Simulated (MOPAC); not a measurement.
**PM3 run of CH7BrO2Si2 (SMILES C[Si](O)(Br)O[SiH3])**

What is the vertical ionisation energy of CH7BrO2Si2 at PM3? 

The results are computed with MOPAC 23.2.5.

6 further runs of the same task are left out: 6 set aside as unsound or not needed.

## 1. The molecule

CH7BrO2Si2 has 13 atoms, charge 0, and is taken as a singlet. SMILES: `C[Si](O)(Br)O[SiH3]`. The shape was relaxed beforehand at PM3. This is one conformer, not always the lowest.

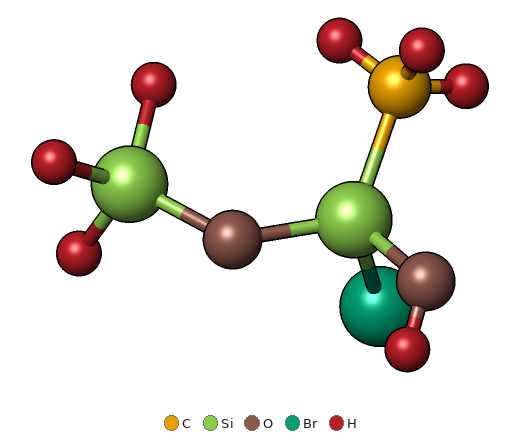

The structure, seen from a chosen angle (carbon amber, silicon green, oxygen brown, bromine teal, hydrogen red).

## 2. Vibrational wavenumbers at PM3

Contents of mol.mop:

```
PM3 THERMO(298,398,100) FORCE AUX(PRECISION=9) THREADS=1
CH7BrO2Si2 charge 0

C     -0.308532 +1    -1.832201 +1    -0.327242 +1
Si    -0.276056 +1    -0.279995 +1     0.704620 +1
O      0.006063 +1    -0.596866 +1     2.321463 +1
Br    -2.494730 +1     0.568717 +1     0.597378 +1
O      0.664911 +1     0.986339 +1     0.236282 +1
Si     0.907953 +1     1.583831 +1    -1.314753 +1
H     -0.165404 +1    -1.597115 +1    -1.388214 +1
H     -1.262197 +1    -2.359319 +1    -0.223231 +1
H      0.489598 +1    -2.515176 +1    -0.017015 +1
H      0.032898 +1     0.142743 +1     2.909071 +1
H      2.362795 +1     1.928076 +1    -1.462598 +1
H      0.108834 +1     2.831657 +1    -1.552262 +1
H      0.563246 +1     0.589215 +1    -2.388442 +1
```

The run is started by

```sh
$ mopac mol.mop
```

mol.out:

```text
MOPAC v23.2.5
PM3 CALCULATION RESULTS
[...]
           Empirical Formula: C H7 O2 Si2 Br  =    13 atoms
      MOLECULAR POINT GROUP   :   C1
[...]
 DIPOLE           X         Y         Z       TOTAL
 POINT-CHG.    -2.204     0.108     4.416     4.937
 HYBRID         0.654     0.253    -0.083     0.706
 SUM           -1.550     0.361     4.333     4.616
          GRADIENT NORM =   0.09352
[...]
          ZERO POINT ENERGY      50.003 KCAL/MOL
[...]
 FREQUENCY            25.10         Si 6 -- H 13         +16.3% (999.0%)     12.6%
[...]
 FREQUENCY            37.69         Si 6 -- H 12         +18.9% (853.1%)     55.7%
[...]
 FREQUENCY          3111.59         C  1 -- H  7         +67.5% ( 84.6%)     99.1%
[...]
 FREQUENCY          3120.24         C  1 -- H  8         +52.5% ( 74.6%)     98.3%
[...]
 FREQUENCY          3207.01         C  1 -- H  8         +43.1% ( 63.2%)     98.3%
[...]
 FREQUENCY          3919.70         O  3 -- H 10         +99.6% (100.0%)     99.9%
[...]
   TEMP. (K)   PARTITION FUNCTION   H.O.F.    ENTHALPY  HEAT CAPACITY ENTROPY
                                   KCAL/MOL   CAL/MOLE    CAL/K/MOL  CAL/K/MOL
 298.00  VIB.     0.1898D+05                  5057.6066    28.5049    36.5482
         ROT.     0.7489D+06                   888.2803     2.9808    29.8606
         INT.     0.1422D+11                  5945.8869    31.4857    66.4087
         TRA.     0.2475D+28                  1480.4672     4.9680    41.5838
         TOT.                     -217.636    7426.3541    36.4537   107.9926
 298.00  VIB.     0.1898D+05                  5057.6066    28.5049    36.5482
         ROT.     0.7489D+06                   888.2803     2.9808    29.8606
[...]
           FORCE CONSTANT IN CARTESIAN COORDINATES (Millidynes/A)
    ATOM   CHEMICAL       X               Y               Z
   NUMBER   SYMBOL  FORCE CONSTANT  FORCE CONSTANT  FORCE CONSTANT
      1       C        4.728317        7.700379        7.667559
      2      Si        5.204265        7.047411        3.805897
      3       O        9.531249        4.677993        0.270827
      4      Br        0.164183        0.238696        0.832822
      5       O        1.945189        6.566999        3.171335
      6      Si        3.583334        6.200576        3.771814
      7       H        1.200913        4.450524        1.072732
      8       H        1.215712        0.822060        4.743456
      9       H        1.164960        3.038346        2.533652
     10       H        8.497553        0.617011        0.048603
[...]
 * JOB ENDED NORMALLY *
[...]
```

It took 0.14 s on 1 thread of Intel Xeon 6975P-C (Granite Rapids), shared host.

## 3. The doublet cation: the energy at PM3

mol.mop: that of step 2 with these lines changed.

```diff
@@ -1,3 +1,3 @@
-PM3 THERMO(298,398,100) FORCE AUX(PRECISION=9) THREADS=1
-CH7BrO2Si2 charge 0
+PM3 DOUBLET 1SCF DISP CHARGE=1 AUX(PRECISION=6) THREADS=1
+
```

The run is started by

```sh
$ mopac mol.mop
```

mol.out:

```text
MOPAC v23.2.5
PM3 CALCULATION RESULTS
[...]
           Empirical Formula: C H7 O2 Si2 Br  =    13 atoms
      MOLECULAR POINT GROUP   :   C1
[...]
     SCF FIELD WAS ACHIEVED
[...]
                              SUM =         -0.59183 KCAL/MOL = FINAL HEAT OF FORMATION
          TOTAL ENERGY            =      -1308.52103 EV
          ELECTRONIC ENERGY       =      -4164.58888 EV
          CORE-CORE REPULSION     =       2856.06785 EV
          COSMO AREA              =        168.57 SQUARE ANGSTROMS
          COSMO VOLUME            =        173.22 CUBIC ANGSTROMS
          IONIZATION POTENTIAL    =         14.478752 EV
          ALPHA SOMO LUMO (EV)    =        -14.590 -5.125
          BETA  SOMO LUMO (EV)    =        -14.479 -8.719
          NO. OF ALPHA ELECTRONS  =         19
          NO. OF BETA  ELECTRONS  =         18
          MOLECULAR WEIGHT        =        187.1401         POINT GROUP:  C1
[...]
                             CARTESIAN COORDINATES
   1    C       -0.308532000    -1.832201000    -0.327242000
   2   Si       -0.276056000    -0.279995000     0.704620000
   3    O        0.006063000    -0.596866000     2.321463000
   4   Br       -2.494730000     0.568717000     0.597378000
   5    O        0.664911000     0.986339000     0.236282000
   6   Si        0.907953000     1.583831000    -1.314753000
   7    H       -0.165404000    -1.597115000    -1.388214000
   8    H       -1.262197000    -2.359319000    -0.223231000
   9    H        0.489598000    -2.515176000    -0.017015000
  10    H        0.032898000     0.142743000     2.909071000
  11    H        2.362795000     1.928076000    -1.462598000
  12    H        0.108834000     2.831657000    -1.552262000
  13    H        0.563246000     0.589215000    -2.388442000
[...]
              NET ATOMIC CHARGES AND DIPOLE CONTRIBUTIONS
  ATOM NO.   TYPE          CHARGE      No. of ELECS.   s-Pop       p-Pop
    1          C          -0.278341        4.2783     1.16201     3.11633
    2         Si           1.163147        2.8369     0.92039     1.91646
    3          O          -0.454558        6.4546     1.75254     4.70202
    4         Br          -0.351882        7.3519     1.92042     5.43146
    5          O          -0.340279        6.3403     1.75776     4.58252
    6         Si           1.004261        2.9957     0.86898     2.12676
    7          H           0.069821        0.9302     0.93018
    8          H           0.105605        0.8944     0.89439
    9          H           0.087369        0.9126     0.91263
   10          H           0.235079        0.7649     0.76492
   11          H          -0.082890        1.0829     1.08289
   12          H          -0.022474        1.0225     1.02247
[...]
 DIPOLE           X         Y         Z       TOTAL
 POINT-CHG.     9.021     1.497    -5.065    10.453
 HYBRID         0.193     0.625     0.808     1.040
 SUM            9.214     2.123    -4.256    10.369
[...]
                    (S**2)  =    0.792452
[...]
 * JOB ENDED NORMALLY *
[...]
```

It took 0.04 s on 1 thread of Intel Xeon 6975P-C (Granite Rapids), shared host.

## 4. Results

At PM3:

| quantity | value |
| --- | --- |
| run 2, PM3: heat of formation | -217.6 kcal/mol |
| run 2, PM3: lowest harmonic wavenumber | 25 cm⁻¹ |
| run 2, PM3: highest harmonic wavenumber | 3920 cm⁻¹ |
| run 2, PM3: zero-point energy | 209.2 kJ/mol |
| doublet cation: total energy | -48.08726 Eh |
| doublet cation: HOMO energy (over α and β) | -14.48 eV |
| doublet cation: LUMO energy (over α and β) | -8.72 eV |
| doublet cation: heat of formation | -0.6 kcal/mol |
| doublet cation: ⟨S²⟩ | 0.792 |
| vertical ionisation energy (to the doublet cation) | 9.412 eV |

**Reading.** Removing an electron at fixed nuclei costs 9.41 eV (217 kcal/mol). All 33 modes (run 2, PM3) are real, though the softest (25 cm⁻¹) is within numerical noise.
